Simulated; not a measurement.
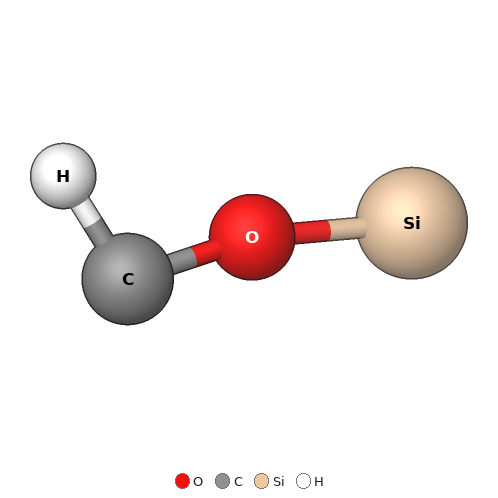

State: charge +1, singlet. The computed structure is the end point of a PBE0-D4/def2-TZVP optimisation. No frequency run is at hand to confirm it as a minimum. Method: RKS PBE0-D4/def2-TZVPP.

Computed properties:

The species is CHOSi(+).
- HOMO energy (Kohn–Sham orbital): −12.55 eV
- LUMO energy (Kohn–Sham orbital): −9.63 eV
- HOMO–LUMO gap: 2.92 eV

Timing: the PBE0-D4/def2-TZVPP run behind this (4 atoms in its input) took 0.85 s on 2 threads of Arm Neoverse V2. The host was shared, so the time is rough. The program was a development build.
